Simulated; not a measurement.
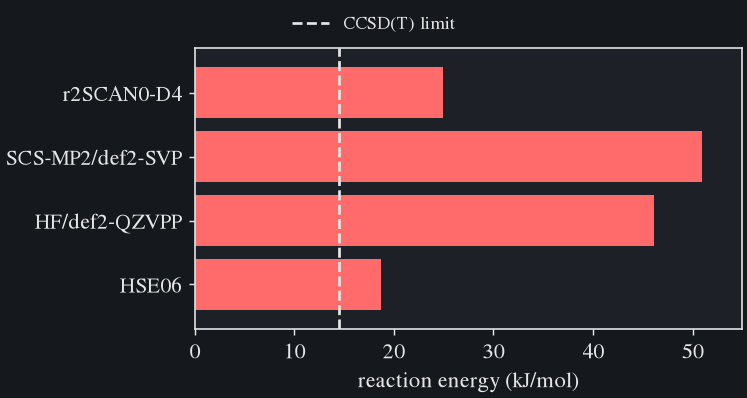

Electronic reaction energy of C₂H₂F₄O (FCOC(F)(F)F) + CH₄Se (C[SeH]) → C₂H₃F₃Se (C[Se]C(F)(F)F) + CH₃FO (OCF) (SMILES in brackets) at several levels (functionals in def2-TZVPP unless a basis is named), isolated molecules at PBE0-D4 triple-zeta geometries, minima by their frequencies, no zero-point or thermal terms. The line is frozen-core CCSD(T) at the basis limit (MP2 extrapolated from triple and quadruple zeta, plus CCSD(T) less MP2 in a smaller set). No dispersion term is added to HSE06. The distance of SCS-MP2/def2-SVP to the limit includes basis error. The limit lies 7.9 kJ/mol from CCSD(T)/def2-TZVPP, so the line itself is uncertain by a part of that.

What do zero-point energy and temperature add?

Answer. Zero-point change 4.7 kJ/mol; at 298.15 K and 1 bar the CCSD(T) limit plus thermal terms gives an enthalpy of reaction of 20.2 and a free energy of 18.7 kJ/mol (harmonic PBE0-D4 modes, ideal gas).

Give the values.

Answer.
```
           level  kJ/mol  less CCSD(T) limit
      r2SCAN0-D4    25.0                10.5
SCS-MP2/def2-SVP    50.9                36.4
   HF/def2-QZVPP    46.1                31.6
           HSE06    18.7                 4.2
   CCSD(T) limit    14.5                 0.0
```

Caveats: no scalar relativity up to krypton; outer-core shells are correlated without core-valence functions, which makes the correlated values less sure; one conformer of each flexible molecule.
